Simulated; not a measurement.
Frequency calculation, with input and output: CH₃ClFIn

System: CH₃ClFIn.
Method: PBE/def2-SVP, RKS, core potentials def2-SVP.

The geometry was optimised with PBE/def2-SVP. Figures and captions count atoms from 1; the log counts them from 0 in places.

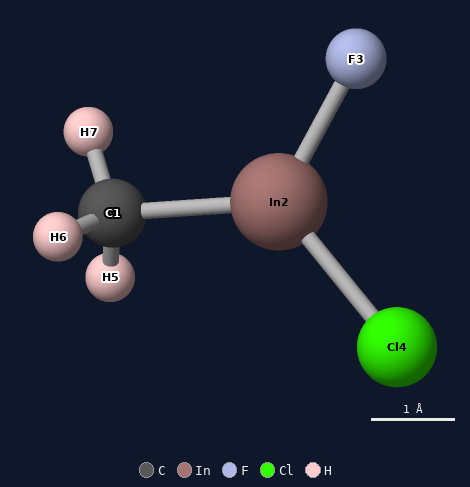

Figure 1. The structure as given in the input (ball-and-stick view, seen at a tilt; atoms are numbered from 1 in the order of the input). Sticks mark near contacts. Bond lengths as drawn: Cl–In 2.37 Å, C–H 1.10 to 1.11 Å, C–In 2.15 Å and F–In 1.98 Å.

## The input
```yaml
crystal:
  periodic: [false, false, false]
  atoms:
    - {symbol: C, position_ang: [-0.400166, 0.970570, 0.431835]}
    - {symbol: In, position_ang: [0.410727, -0.850469, -0.386046]}
    - {symbol: F, position_ang: [2.358465, -1.175129, -0.538631]}
    - {symbol: Cl, position_ang: [-0.762462, -2.730835, -1.211565]}
    - {symbol: H, position_ang: [-1.191368, 1.339588, -0.246288]}
    - {symbol: H, position_ang: [-0.831639, 0.737701, 1.423358]}
    - {symbol: H, position_ang: [0.416342, 1.708775, 0.527237]}
basis:
  gaussian: {orbitals: def2-SVP}
phonons: {temperatures: {t_min: 298.15, t_max: 298.15, t_step: 1}}
hamiltonian: {xc: {name: PBE}}
```

Hardware: 1 thread of Arm Neoverse V2, 24 GiB of memory available, shared host.

Command:
```bash
dft run run.yaml --threads 1 --pin off --max-ram 3480MiB --events-out events.jsonl --progress --plain --runs-dir runs
```

## What the program printed
```
Functional definition: PBE
  name "PBE"
  parameter kappa = 0.804
  parameter beta = 0.06672455060314922
  exchange = pbe_x(kappa = kappa, mu = beta*pi^2/3)
  correlation = pbe_c(beta = beta)
991 factors; their error is unknown
mean field evaluation 1: about -21474.4581 eV, gradient 6.8e1 eV
mean field evaluation 2: about -21408.0194 eV, gradient 1.9e2 eV
mean field evaluation 4: about -21484.7290 eV, gradient 1.6e1 eV
mean field evaluation 8: about -21485.2434 eV, gradient 1.2e-1 eV
mean field evaluation 16: about -21485.2094 eV, gradient 1.0e-4 eV
mean field -21485.20942606 eV, -789.5668832097 hartree, gradient 3.3e-5 eV, S^2 0.000000; 0 other end points of the search recorded, 0 dependent functions left out
the calculation of the forces begins
reference -21485.20947468 eV, -789.5668849965 hartree; 28, 28 occupied and 59, 59 virtual orbitals, 991 factors
these checks for a lower state are left out or cut short: stability, starts, cluster_reference, orbital_swaps, neighbouring_geometries, increment
991 factors; their error is unknown
mean field -21485.20927680 eV, -789.5668777246 hartree, gradient 8.6e-7 eV, S^2 0.000000; 0 other end points of the search recorded, 0 dependent functions left out
[... from here on the field's lines of each further geometry are left out, up to the last ...]
the calculation of the forces begins
reference -21485.20946135 eV, -789.5668845064 hartree; 28, 28 occupied and 59, 59 virtual orbitals, 991 factors
these checks for a lower state are left out or cut short: stability, starts, cluster_reference, orbital_swaps, neighbouring_geometries, increment
991 factors; their error is unknown
mean field -21485.20941484 eV, -789.5668827973 hartree, gradient 1.5e-6 eV, S^2 0.000000; 0 other end points of the search recorded, 0 dependent functions left out
the calculation of the forces begins
reference -21485.20946346 eV, -789.5668845840 hartree; 28, 28 occupied and 59, 59 virtual orbitals, 991 factors
Total energy: -21485.20947468 eV, -789.5668849965 hartree
Atom 0 at    -0.400166     0.970570     0.431835 Å, force    -0.001270    -0.000123     0.000580 eV/Å
Atom 1 at     0.410727    -0.850469    -0.386046 Å, force     0.001584    -0.001830    -0.000721 eV/Å
Atom 2 at     2.358465    -1.175129    -0.538631 Å, force    -0.000511     0.000893     0.000635 eV/Å
Atom 3 at    -0.762462    -2.730835    -1.211565 Å, force    -0.000718     0.000587    -0.000040 eV/Å
Atom 4 at    -1.191368     1.339588    -0.246288 Å, force     0.001208    -0.000059     0.001245 eV/Å
Atom 5 at    -0.831639     0.737701     1.423358 Å, force     0.000979     0.000883    -0.001282 eV/Å
Atom 6 at     0.416342     1.708775     0.527237 Å, force    -0.001273    -0.000350    -0.000417 eV/Å
Dipole moment:    -0.384448     0.671626     0.301724 e Å
Vibrations: 10.35 91.48 112.66 128.66 350.01 489.97 583.21 711.55 731.04 1127.90 1376.01 1376.90 3002.06 3123.92 3135.61 cm⁻¹, zero-point energy 1.013654 eV
```

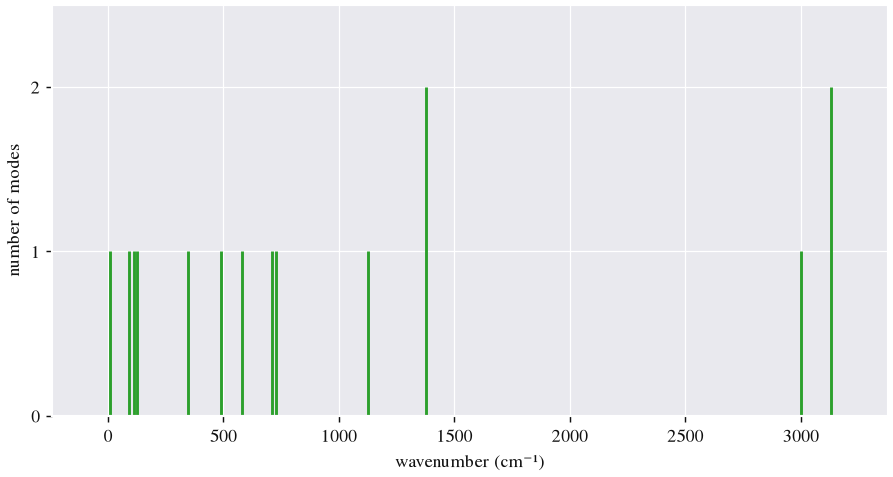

Figure 2. Harmonic vibrational wavenumbers from the force constants; neighbouring modes closer than 14 cm⁻¹ are counted in one stick. 15 modes from 10 to 3136 cm⁻¹, none imaginary.

## Key numbers

- outcome: converged
- total energy: −789.566885 hartree
- basis functions: 87
- largest force: 0.003 eV/Å
- zero-point energy: 0.037251 hartree
- dipole moment: 3.99 D
- wavenumbers, lowest and highest: 10 and 3136 cm⁻¹
- wall time: 63 s
- peak memory: 0.12 GiB
